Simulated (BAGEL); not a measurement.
# CH5As (AsH2Me): HF/aug-cc-pVDZ (density fitting with qzvpp-jkfit)

What is the energy change on altering one bond length of CH5As (AsH2Me) at HF/aug-cc-pVDZ (density fitting with qzvpp-jkfit)? 

The calculation is run with BAGEL 1.2.2.

4 further runs of the same task are left out: 4 that didn't finish.

## 1. Starting point

The species is CH5As (7 atoms), meant as a singlet with charge 0. SMILES: `[H][As]([H])C`. The shape comes from GFN2-xTB, which is rough for such elements, and wasn't checked as a minimum.

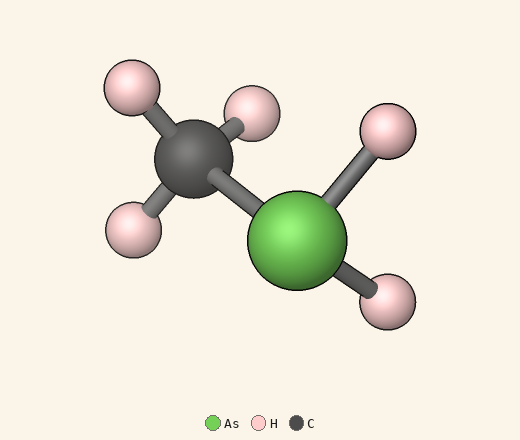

The structure, seen from a chosen angle (arsenic green, hydrogen pink, carbon dark grey).

## 2. A single-point energy at HF/aug-cc-pVDZ (density fitting with qzvpp-jkfit)

input.json

```json
{ "bagel": [

{
  "title": "molecule",
  "basis": "aug-cc-pvdz.json",
  "df_basis": "qzvpp-jkfit",
  "angstrom": "true",
  "geometry": [
    { "atom": "As", "xyz": [    0.470100,    0.789770,    0.905630 ] },
    { "atom": "H", "xyz": [    1.694920,    0.846210,    0.038200 ] },
    { "atom": "H", "xyz": [   -0.135210,    1.890010,    0.080990 ] },
    { "atom": "C", "xyz": [   -0.382110,   -0.666070,   -0.119610 ] },
    { "atom": "H", "xyz": [    0.107030,   -1.610710,    0.117350 ] },
    { "atom": "H", "xyz": [   -0.325250,   -0.500170,   -1.193270 ] },
    { "atom": "H", "xyz": [   -1.429490,   -0.749050,    0.170720 ] }
  ]
},
{
  "title": "hf",
  "charge": 0
},
{
  "title": "print",
  "file": "orbitals.molden",
  "orbitals": "true"
}

]}
```

The basis set aug-cc-pVDZ is read from a file made from the Basis Set Exchange's data (not shown).

Run with:

```bash
BAGEL_NUM_THREADS=1 BAGEL input.json > input.out
```

Log:

```text
* using 1 threads per process

  ===============================================================
  ===============================================================

  *** Geometry ***

  { "atom" : "As", "xyz" : [      0.888360,      1.492449,      1.711393 ] },
  { "atom" : "H", "xyz" : [      3.202935,      1.599105,      0.072188 ] },
  { "atom" : "H", "xyz" : [     -0.255510,      3.571601,      0.153049 ] },
  { "atom" : "C", "xyz" : [     -0.722083,     -1.258690,     -0.226030 ] },
  { "atom" : "H", "xyz" : [      0.202257,     -3.043801,      0.221759 ] },
  { "atom" : "H", "xyz" : [     -0.614633,     -0.945184,     -2.254953 ] },
  { "atom" : "H", "xyz" : [     -2.701345,     -1.415499,      0.322614 ] },

  Number of auxiliary basis functions:      431

  Since a DF basis is specified, we compute 2- and 3-index integrals:
    o Being stored without compression. Storage requirement is 0.037 GB

  Number of basis functions:      104
  Number of electrons      :       44

    * METHOD: MOLECULE                             0.20

  *** RHF ***

  === Nuclear Repulsion ===
   110.1669499544

      * DIIS with orbital gradients will be used.

  === RHF iteration (aug-cc-pvdz.json) ===
      0      -2274.75518605          0.01869545           0.07
      1      -2274.89250071          0.01103464           0.07
      2      -2274.93675827          0.00155268           0.07
      3      -2274.93855605          0.00032999           0.07
      4      -2274.93863381          0.00008829           0.07
      5      -2274.93864186          0.00002188           0.07
      6      -2274.93864219          0.00000597           0.07
      7      -2274.93864222          0.00000134           0.07
      8      -2274.93864222          0.00000057           0.07
      9      -2274.93864222          0.00000014           0.07
     10      -2274.93864222          0.00000005           0.07
     11      -2274.93864222          0.00000001           0.07
     12      -2274.93864222          0.00000000           0.07
    * SCF iteration converged.

    * Permanent dipole moment:
           (    0.129664,     0.215330,     0.308770) a.u.

    * METHOD: HF                                   1.16

    * METHOD: PRINT                                0.02

  ===============================================================
```

It took 1.6 s on 1 thread of Arm Neoverse V2, shared host; peak memory 0.13 GiB.

## 3. The distorted shape, same level

input.json

```json
{ "bagel" : [

{
  "title" : "molecule",
  "basis" : "aug-cc-pvdz.json",
  "df_basis" : "qzvpp-jkfit",
  "angstrom" : true,
  "geometry" : [
    { "atom" : "As", "xyz" : [       0.323355,       1.073168,       0.834540 ] },
    { "atom" : "H", "xyz" : [       1.548175,       1.129608,      -0.032890 ] },
    { "atom" : "H", "xyz" : [      -0.281955,       2.173408,       0.009900 ] },
    { "atom" : "C", "xyz" : [      -0.528855,      -0.382672,      -0.190700 ] },
    { "atom" : "H", "xyz" : [       0.107030,      -1.610710,       0.117350 ] },
    { "atom" : "H", "xyz" : [      -0.471995,      -0.216772,      -1.264360 ] },
    { "atom" : "H", "xyz" : [      -1.576235,      -0.465652,       0.099630 ] }
  ]
},

{ "title" : "hf" },

{ "title" : "print", "file" : "orbitals.molden", "orbitals" : true }

]}
```

The basis set aug-cc-pVDZ is read from a file made from the Basis Set Exchange's data (not shown).

Run with:

```bash
BAGEL_NUM_THREADS=1 BAGEL input.json > input.out
```

Log:

```text
* using 1 threads per process

  ===============================================================
  ===============================================================

  *** Geometry ***

  { "atom" : "As", "xyz" : [      0.611052,      2.027994,      1.577052 ] },
  { "atom" : "H", "xyz" : [      2.925627,      2.134650,     -0.062153 ] },
  { "atom" : "H", "xyz" : [     -0.532818,      4.107146,      0.018708 ] },
  { "atom" : "C", "xyz" : [     -0.999391,     -0.723145,     -0.360371 ] },
  { "atom" : "H", "xyz" : [      0.202257,     -3.043801,      0.221759 ] },
  { "atom" : "H", "xyz" : [     -0.891941,     -0.409640,     -2.389294 ] },
  { "atom" : "H", "xyz" : [     -2.978652,     -0.879955,      0.188273 ] },

  Number of auxiliary basis functions:      431

  Since a DF basis is specified, we compute 2- and 3-index integrals:
    o Being stored without compression. Storage requirement is 0.037 GB

  Number of basis functions:      104
  Number of electrons      :       44

    * METHOD: MOLECULE                             0.20

  *** RHF ***

  === Nuclear Repulsion ===
   108.8180187700

      * DIIS with orbital gradients will be used.

  === RHF iteration (aug-cc-pvdz.json) ===
      0      -2274.73475977          0.01714742           0.08
      1      -2274.85293100          0.01056880           0.07
      2      -2274.89632374          0.00153362           0.07
      3      -2274.89816186          0.00034048           0.07
      4      -2274.89824196          0.00008742           0.08
      5      -2274.89824965          0.00001883           0.07
      6      -2274.89824991          0.00000476           0.07
      7      -2274.89824993          0.00000100           0.07
      8      -2274.89824993          0.00000047           0.07
      9      -2274.89824993          0.00000014           0.07
     10      -2274.89824993          0.00000004           0.07
     11      -2274.89824993          0.00000001           0.08
     12      -2274.89824993          0.00000000           0.07
    * SCF iteration converged.

    * Permanent dipole moment:
           (    0.161550,     0.075793,     0.315217) a.u.

    * METHOD: HF                                   1.18

    * METHOD: PRINT                                0.02

  ===============================================================
```

Run time: 1.6 s. Hardware: 1 thread of Arm Neoverse V2, shared host; peak memory 0.13 GiB.

## 4. Summary of results

At HF/aug-cc-pVDZ (density fitting with qzvpp-jkfit):

| quantity | value |
| --- | --- |
| first shape: total energy | -2274.93864 Eh |
| first shape: dipole moment | 1.01 D |
| first shape: HOMO energy | -9.82 eV |
| first shape: LUMO energy | 0.95 eV |
| first shape: HOMO–LUMO gap | 10.77 eV |
| distorted shape: total energy | -2274.89825 Eh |
| distorted shape: dipole moment | 0.92 D |
| distorted shape: HOMO energy | -9.91 eV |
| distorted shape: LUMO energy | 0.94 eV |
| distorted shape: HOMO–LUMO gap | 10.85 eV |
| energy change with the C4–H5 bond stretched from 1.090 to 1.417 Å | 1.099 eV |

What this shows: With the C4–H5 bond stretched from 1.090 to 1.417 Å the energy rises by 1.10 eV (25 kcal/mol). The first shape isn't relaxed at this level, so the change isn't measured from a minimum.
